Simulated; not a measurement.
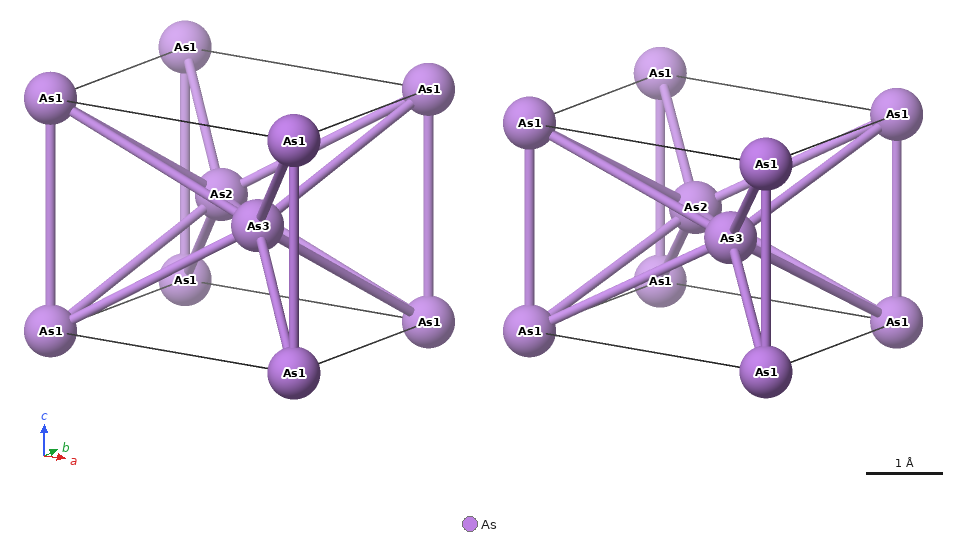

Two geometries of a crystal of As (built on the omega_191 type) (coarse preliminary run), drawn at one scale. One is the start of a relaxation, the other its converged end. Style: ball-and-stick. Shown: the cell of the calculation, slightly off an axis.

Computed with DFT PBE, scalar-relativistic, plane waves, PAW. (plane-wave cutoff 420 eV; k-point mesh 6 × 6 × 6; occupations gaussian; smearing width 0.1 eV; no spin polarisation; cell and atoms relaxed; force threshold 0.04 eV/Å; at most 70 steps)

Question: Which of the two is the end point?

Answer: The right one is the relaxed one. Case: omega type (P6/mmm, No. 191). The energy falls by 152 meV per atom in 4 accepted moves (5 points after the start). All forces vanish by symmetry, so only the cell relaxes. Pressure: −9.62 GPa at the start and 0.11 GPa at the end. The SCF was repeated once at an unchanged geometry on a basis and grid sized afresh for the cell, which shifted the energy by 0.4 meV per atom at most. The atoms keep their places relative to the cell (all moves are under 0.005 Å). The drawn cell changes as follows: a = b 5.063 → 4.918 Å (−2.9 %), c 3.104 → 2.773 Å (−10.7 %); the volume changes by −15.7 %. Near-neighbour distances that change, for instance: As1–As1 3.104 → 2.773 Å, As1–As2 3.309 → 3.160 Å, As2–As3 2.923 → 2.839 Å. The space group stays P6/mmm (No. 191). The run took about 18 core-seconds on a shared host.
